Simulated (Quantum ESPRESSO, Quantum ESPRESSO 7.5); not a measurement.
# 1T-HfS2, 1 layer against a metal electrode, stepped through the charge of the slab

Wanted: a table for 1T-HfS2, 1 layer against a metal electrode against the charge of the slab, and what can be fitted to it.

Main program and level: Quantum ESPRESSO 7.5; plane-wave DFT, PBE, GBRV ultrasoft pseudopotentials (geometry by pw.x at PBE-D3(BJ), GBRV ultrasoft).

### 1. The starting structure

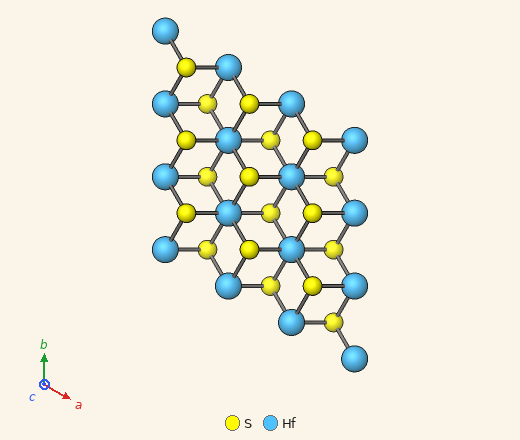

The starting structure, seen from above (sulfur yellow, hafnium blue). 3×3×1 cells are drawn. Some periodic images of atoms are drawn too.

The cell holds 3 atoms: 2 S and 1 Hf. Its edges and angles: a = 3.640 Å, b = 3.640 Å, c = 19.212 Å, α = 90.0°, β = 90.0°, γ = 120.0°. It derives from HfS2. Vacuum lies along c.

Set-up: The slab is relaxed neutral under PBE-D3(BJ), then held. ESM with bc3: vacuum below and a metal electrode about 6 Å above the top atoms. Fermi-Dirac smearing of 0.004 Ry and a dense mesh. Charges are set per cell from the starting area.

Members 2, 3, 4.5, 6, 7 and 8 took the same steps and show in the table alone.

### 2. Relaxing cell and ions of the reference

What the set-up leaves free in this member is relaxed.

Contents of ref.relax.in:

```
&control
  prefix = 'ref.relax'
  outdir = './out'
  pseudo_dir = './pseudo'
  nstep = 80
  forc_conv_thr = 0.0004
  calculation = 'vc-relax'
  etot_conv_thr = 1e-06
/
&system
  ibrav = 0
  nat = 3
  ntyp = 2
  ecutwfc = 50
  ecutrho = 250
  vdw_corr = 'grimme-d3'
  dftd3_version = 4
  occupations = 'smearing'
  smearing = 'fd'
  degauss = 0.004
/
&electrons
  conv_thr = 1e-09
  mixing_beta = 0.4
  electron_maxstep = 120
  mixing_mode = 'plain'
/
&ions
/
&cell
  cell_dofree = '2Dxy'
  press_conv_thr = 0.3
/
ATOMIC_SPECIES
  S   32.0600  s_pbe_v1.4.uspp.F.UPF
  Hf  178.4900  hf_pbe_v1.uspp.F.UPF
CELL_PARAMETERS angstrom
  3.64000000000000 0.00000000000000 0.00000000000000
  -1.82000000000000 3.15233246977536 0.00000000000000
  0.00000000000000 0.00000000000000 19.21215919074174
ATOMIC_POSITIONS crystal
  S   0.666666666700 0.333333333300 0.416402962341
  Hf  0.000000000000 0.000000000000 0.500000000000
  S   0.333333333300 0.666666666700 0.583597037659
K_POINTS automatic
  12 12 1 0 0 0
```

On the command line:

```console
OMP_NUM_THREADS=1 mpirun -n 4 pw.x -nk 4 -in ref.relax.in > ref.relax.out
```

The program printed:

```text
Program PWSCF v.7.5 starts
[citation notice left out]

     Parallel version (MPI & OpenMP), running on       4 processor cores
     Number of MPI processes:                 4
     Threads/MPI process:                     1

     MPI processes distributed on     1 nodes
[...]
Current dimensions of program PWSCF are:
     Max number of different atomic species (ntypx) = 10
     Max number of k-points (npk) =  40000
     Max angular momentum in pseudopotentials (lmaxx) =  4
     Message from routine setup:
     using ibrav=0 with symmetry is DISCOURAGED, use correct ibrav instead

     K-points division:     npool     =       4
     Subspace diagonalization in iterative solution of the eigenvalue problem:
     a serial algorithm will be used

     G-vector sticks info
     --------------------
     sticks:   dense  smooth     PW     G-vecs:    dense   smooth      PW
     Sum         817     649    199                99255    71095   11507

     Using Slab Decomposition

     bravais-lattice index     =            0
     lattice parameter (alat)  =       6.8786  a.u.
     unit-cell volume          =    1487.6685 (a.u.)^3
     number of atoms/cell      =            3
     number of atomic types    =            2
     number of electrons       =        24.00
     number of Kohn-Sham states=           16
     kinetic-energy cutoff     =      50.0000  Ry
     charge density cutoff     =     250.0000  Ry
     scf convergence threshold =      1.0E-09
     mixing beta               =       0.4000
     number of iterations used =            8  plain     mixing
     energy convergence thresh.=      1.0E-06
     force convergence thresh. =      4.0E-04
     press convergence thresh. =      3.0E-01
     Exchange-correlation= SLA  PW   PBE  PBE
                           (   1   4   3   4   0   0   0)
     nstep                     =           80

     celldm(1)=   6.878603  celldm(2)=   0.000000  celldm(3)=   0.000000
     celldm(4)=   0.000000  celldm(5)=   0.000000  celldm(6)=   0.000000

     crystal axes: (cart. coord. in units of alat)
               a(1) = (   1.000000   0.000000   0.000000 )
               a(2) = (  -0.500000   0.866025   0.000000 )
               a(3) = (   0.000000   0.000000   5.278066 )

     reciprocal axes: (cart. coord. in units 2 pi/alat)
               b(1) = (  1.000000  0.577350 -0.000000 )
               b(2) = (  0.000000  1.154701  0.000000 )
               b(3) = (  0.000000 -0.000000  0.189463 )

     PseudoPot. # 1 for S  read from file:
     ./pseudo/s_pbe_v1.4.uspp.F.UPF
     Pseudo is Ultrasoft + core correction, Zval =  6.0
     Generated by new atomic code, or converted to UPF format
     Using radial grid of  907 points,  6 beta functions with:
                l(1) =   0
                l(2) =   0
                l(3) =   1
                l(4) =   1
                l(5) =   2
                l(6) =   2
     Q(r) pseudized with  8 coefficients,  rinner =    1.300   1.300   1.300
                                                       1.300   1.300

     PseudoPot. # 2 for Hf read from file:
     ./pseudo/hf_pbe_v1.uspp.F.UPF
     Pseudo is Ultrasoft + core correction, Zval = 12.0
     Generated by new atomic code, or converted to UPF format
     Using radial grid of  921 points,  8 beta functions with:
                l(1) =   0
                l(2) =   0
                l(3) =   0
                l(4) =   1
                l(5) =   1
                l(6) =   2
                l(7) =   2
                l(8) =   3
     Q(r) pseudized with  6 coefficients,  rinner =    1.200   1.200   1.200
                                                       1.200   1.200   1.200
                                                       1.200

     atomic species   valence    mass     pseudopotential
     S                 6.00    32.06000     S ( 1.00)
     Hf               12.00   178.49000     Hf( 1.00)

     12 Sym. Ops., with inversion, found

   Cartesian axes

     site n.     atom                  positions (alat units)
         1        S      tau(   1) = (   0.5000000   0.2886751   2.1978022  )
         2        Hf     tau(   2) = (   0.0000000   0.0000000   2.6390329  )
         3        S      tau(   3) = (  -0.0000000   0.5773503   3.0802635  )

     --------------------------------------------
     DFT-D3 Dispersion Correction (3-body terms):
     --------------------------------------------
       Reference C6 values for interpolation:

         atom   Coordination number   C6
         S          0.000           268.01
         S          0.995           261.99
         S          1.990           251.62
         Hf         0.000          2882.48
         Hf         1.925          1560.77
         Hf         3.884           841.95

       Values used:

         atom   Coordination number  R0_AB[au]  C6      C8
         S          3.060            3.128    251.62  12327.26
         Hf         8.947            4.011    841.95 170130.07
         S          3.060            3.128    251.62  12327.26

         Molecular C6 ( Ry / a.u.^6 ) =      3680.30

     number of k points=    19  Fermi-Dirac smearing, width (Ry)=  0.0040
                       cart. coord. in units 2pi/alat
        k(    1) = (   0.0000000   0.0000000   0.0000000), wk =   0.0138889
        k(    2) = (   0.0000000   0.0962250   0.0000000), wk =   0.0833333
        k(    3) = (   0.0000000   0.1924501   0.0000000), wk =   0.0833333
        k(    4) = (   0.0000000   0.2886751   0.0000000), wk =   0.0833333
        k(    5) = (   0.0000000   0.3849002   0.0000000), wk =   0.0833333
        k(    6) = (   0.0000000   0.4811252   0.0000000), wk =   0.0833333
        k(    7) = (   0.0000000  -0.5773503   0.0000000), wk =   0.0416667
        k(    8) = (   0.0833333   0.1443376   0.0000000), wk =   0.0833333
        k(    9) = (   0.0833333   0.2405626   0.0000000), wk =   0.1666667
        k(   10) = (   0.0833333   0.3367877   0.0000000), wk =   0.1666667
[...]
k(   19) = (   0.3333333   0.5773503   0.0000000), wk =   0.0277778

     Dense  grid:    99255 G-vectors     FFT dimensions: (  36,  36, 192)

     Smooth grid:    71095 G-vectors     FFT dimensions: (  32,  32, 180)

     Estimated max dynamical RAM per process >     248.68 MB

     Estimated total dynamical RAM >     922.03 MB

     Check: negative core charge=   -0.000005

     Initial potential from superposition of free atoms

     starting charge      21.9999, renormalised to      24.0000

     negative rho (up, down):  1.189E-01 0.000E+00
     Starting wfcs are   21 randomized atomic wfcs

[...]
total   stress  (Ry/bohr**3)                   (kbar)     P=      -20.57
  -0.00010455  -0.00000000  -0.00000000          -15.38       -0.00       -0.00
  -0.00000000  -0.00010455  -0.00000000           -0.00      -15.38       -0.00
   0.00000000   0.00000000  -0.00021049            0.00        0.00      -30.96

     Energy error            =      9.8E-03 Ry
     Gradient error          =      5.3E-02 Ry/Bohr
     Cell gradient error     =      1.5E+01 kbar

     number of scf cycles    =   2
     number of bfgs steps    =   1

     enthalpy           old  =    -207.5389939805 Ry
     enthalpy           new  =    -207.5487584543 Ry

     CASE: enthalpy          _new < enthalpy          _old

     new trust radius        =       0.0761408707 bohr
     new conv_thr            =       0.0000000010 Ry

     new unit-cell volume =   1466.15543 a.u.^3 (   217.26182 Ang^3 )
     density =      1.85428 g/cm^3

CELL_PARAMETERS (angstrom)
   3.613585228   0.000000000   0.000000000
  -1.806792614   3.129456606   0.000000000
   0.000000000   0.000000000  19.212159191

ATOMIC_POSITIONS (crystal)
S                0.6666666667        0.3333333333        0.4204067350
Hf               0.0000000000       -0.0000000000        0.5000000000
S                0.3333333333        0.6666666667        0.5795932650

[...]
NEW-OLD atomic charge density approx. for the potential
     New effective cutoffs (rho, wfc):  253.19   50.72

     Check: negative core charge=   -0.000005

     negative rho (up, down):  1.175E-01 0.000E+00

     total cpu time spent up to now is       53.8 secs

     per-process dynamical memory:   100.9 Mb

     Self-consistent Calculation

     iteration #  1     ecut=    50.00 Ry     beta= 0.40
     Davidson diagonalization with overlap
     ethr =  1.00E-06,  avg # of iterations =  8.9

     negative rho (up, down):  1.175E-01 0.000E+00

     total cpu time spent up to now is       57.2 secs

     total energy              =    -207.55568075 Ry
     estimated scf accuracy    <       0.00172696 Ry

[...]
iteration # 10     ecut=    50.00 Ry     beta= 0.40
[...]
negative rho (up, down):  1.174E-01 0.000E+00

[...]
End of self-consistent calculation

[...]
the Fermi energy is    -1.6175 ev

!    total energy              =    -207.55630467 Ry
     estimated scf accuracy    <          2.3E-10 Ry
     smearing contrib. (-TS)   =      -0.00000036 Ry
     internal energy E=F+TS    =    -207.55630431 Ry

     The total energy is F=E-TS. E is the sum of the following terms:
     one-electron contribution =    -689.01270449 Ry
     hartree contribution      =     344.06406711 Ry
     xc contribution           =     -92.56545628 Ry
     ewald contribution        =     230.00716800 Ry
     DFT-D3 Dispersion         =      -0.04937864 Ry

     convergence has been achieved in  10 iterations

     negative rho (up, down):  1.174E-01 0.000E+00

     Forces acting on atoms (cartesian axes, Ry/au):

     atom    1 type  1   force =     0.00000000    0.00000000    0.03383824
     atom    2 type  2   force =     0.00000000    0.00000000    0.00000000
     atom    3 type  1   force =     0.00000000    0.00000000   -0.03383824

     Total force =     0.047854     Total SCF correction =     0.000041

     Computing stress (Cartesian axis) and pressure

     negative rho (up, down):  1.174E-01 0.000E+00
          total   stress  (Ry/bohr**3)                   (kbar)     P=      -12.22
  -0.00005914  -0.00000000   0.00000000           -8.70       -0.00        0.00
   0.00000000  -0.00005914   0.00000000            0.00       -8.70        0.00
   0.00000000   0.00000000  -0.00013096            0.00        0.00      -19.26

     Energy error            =      7.5E-03 Ry
     Gradient error          =      3.4E-02 Ry/Bohr
     Cell gradient error     =      8.7E+00 kbar

     number of scf cycles    =   3
     number of bfgs steps    =   2

     enthalpy           old  =    -207.5487584543 Ry
     enthalpy           new  =    -207.5563046667 Ry

     CASE: enthalpy          _new < enthalpy          _old

     new trust radius        =       0.1142113061 bohr
     new conv_thr            =       0.0000000008 Ry

     new unit-cell volume =   1450.97945 a.u.^3 (   215.01297 Ang^3 )
     density =      1.87367 g/cm^3

CELL_PARAMETERS (angstrom)
   3.594834709   0.000000000   0.000000000
  -1.797417354   3.113218180   0.000000000
   0.000000000   0.000000000  19.212159191

ATOMIC_POSITIONS (crystal)
S                0.6666666667        0.3333333333        0.4235525563
Hf               0.0000000000       -0.0000000000        0.5000000000
S                0.3333333333        0.6666666667        0.5764474437

[...]
NEW-OLD atomic charge density approx. for the potential
     New effective cutoffs (rho, wfc):  255.83   51.25

     Check: negative core charge=   -0.000004

     negative rho (up, down):  1.175E-01 0.000E+00

     total cpu time spent up to now is       77.0 secs

     per-process dynamical memory:   100.9 Mb

[...]
!    total energy              =    -207.56083846 Ry
[...]
Total force =     0.003534     Total SCF correction =     0.000045
[...]
number of bfgs steps    =   3
[...]
new trust radius        =       0.0056423529 bohr
[...]
!    total energy              =    -207.56088249 Ry
[...]
Total force =     0.001904     Total SCF correction =     0.000007
[...]
number of bfgs steps    =   4
[...]
new trust radius        =       0.0062065882 bohr
[...]
!    total energy              =    -207.56094146 Ry
[...]
Total force =     0.000810     Total SCF correction =     0.000001
[...]
number of bfgs steps    =   5
[...]
new trust radius        =       0.0093098824 bohr
[...]
!    total energy              =    -207.56100966 Ry
[...]
Total force =     0.000073     Total SCF correction =     0.000007
[...]
number of bfgs steps    =   6
[...]
new trust radius        =       0.0139648235 bohr
[...]
!    total energy              =    -207.56107994 Ry
[...]
Total force =     0.000391     Total SCF correction =     0.000002
[...]
number of bfgs steps    =   7
[...]
new trust radius        =       0.0209472353 bohr
[...]
!    total energy              =    -207.56112373 Ry
[...]
Total force =     0.000461     Total SCF correction =     0.000003
[...]
number of bfgs steps    =   8
[...]
new trust radius        =       0.0016855237 bohr
[...]
!    total energy              =    -207.56112432 Ry
[...]
Total force =     0.000199     Total SCF correction =     0.000000
[...]
Self-consistent Calculation

     iteration #  1     ecut=    50.00 Ry     beta= 0.40
     Davidson diagonalization with overlap
     c_bands:  1 eigenvalues not converged
     c_bands:  1 eigenvalues not converged
     c_bands:  1 eigenvalues not converged
     c_bands:  1 eigenvalues not converged
     c_bands:  1 eigenvalues not converged
     ethr =  1.00E-06,  avg # of iterations = 19.8

     negative rho (up, down):  1.150E-01 0.000E+00

     total cpu time spent up to now is      218.1 secs

     total energy              =    -207.47196755 Ry
     estimated scf accuracy    <       1.10978200 Ry

[...]
iteration # 10     ecut=    50.00 Ry     beta= 0.40
[...]
[key lines of the parts left out:]
total energy              =    -207.56116417 Ry
the Fermi energy is    -1.6022 ev
convergence has been achieved in   7 iterations
```

The job ended after 4.2 min (4 MPI ranks of Arm Neoverse V1, shared host; peak memory 1.1 GiB).

Step by step:

```csv
step,energy less that of the first step (eV),largest force (eV/Å),volume (Å³)
1,0.0000,1.7797,220.45
2,-0.1329,1.3639,218.90
3,-0.2355,0.8700,217.26
4,-0.2972,0.0642,215.01
5,-0.2978,0.0346,215.17
6,-0.2986,0.0147,215.52
7,-0.2995,0.0013,216.05
8,-0.3005,0.0071,216.84
9,-0.3011,0.0084,218.03
10,-0.3011,0.0036,218.13
11,-0.3016,0.0035,218.13
```

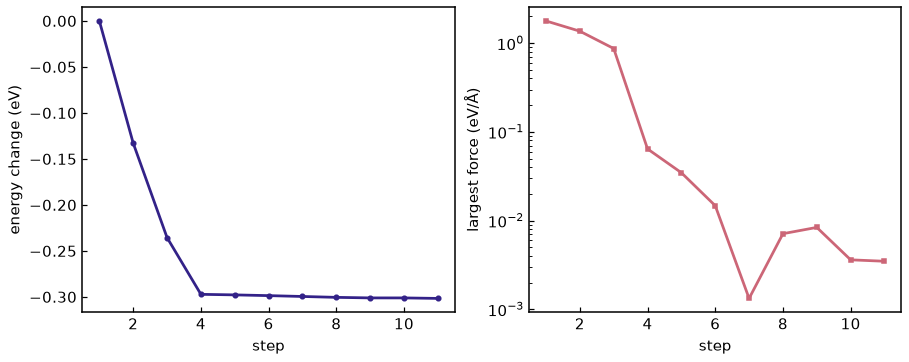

Energy and largest force along the relaxation.

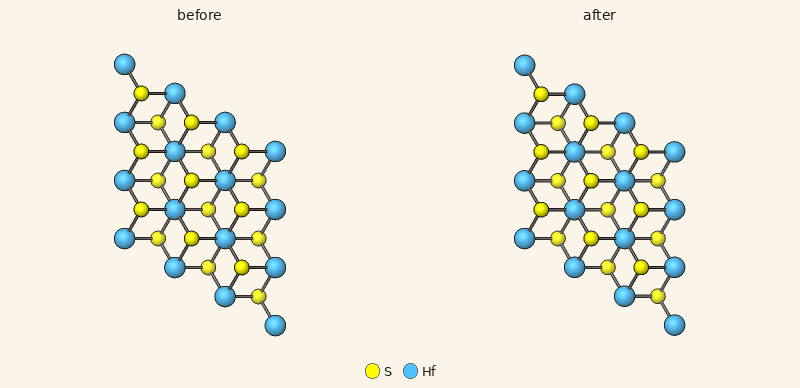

The structure before and after the relaxation, drawn at the same scale.

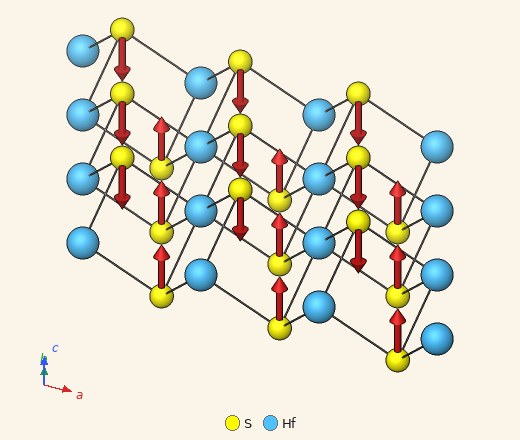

Displacements in the relaxation, exaggerated, measured against the changing cell; the longest in the cell stands for 0.15 Å. 3×3×1 cells are drawn. Some periodic images of atoms are drawn too.

```csv
cell as run,before,after,change
a (Å),3.640,3.621,-0.5 %
b (Å),3.640,3.621,-0.5 %
```

The atoms that moved most (Å, along periodic axes as changes of fractional coordinates times the final cell, across vacuum about the mean position):

```csv
atom,dx,dy,dz,length
S3,0.000,0.000,-0.155,0.155
S1,0.000,0.000,0.155,0.155
```

Final coordinates:

```xyz
3
Lattice="3.6208 0.0000 0.0000 -1.8104 3.1357 0.0000 0.0000 0.0000 19.2122" Properties=species:S:1:pos:R:3
S     1.8104    1.0452    8.1545
Hf    0.0000    0.0000    9.6061
S     0.0000    2.0905   11.0576
```

 The last row is no step: it is a fresh SCF in the final cell with a new plane-wave basis, -1 meV from the row before.

This step gave:

| Item | Value |
| --- | --- |
| free energy | -2824.0135 eV |
| Fermi energy | -1.603 eV |

[end of part 1 of 2]

[Logs are printed without paths, hosts, clocks, repeated set-up lines and the standing remarks that a program may print on its own settings, such as how far it seeks lower states.]

[Hosts, paths, dates, database ids (printed as entryN), source tags and the programs' standing remarks are cut or masked in the printed files.]

[Maps of the electrostatic potential energy from the unnamed code leave out the sawtooth potential of an applied field or a dipole correction, so their vacuum need not be flat; planar profiles and work functions include it.]
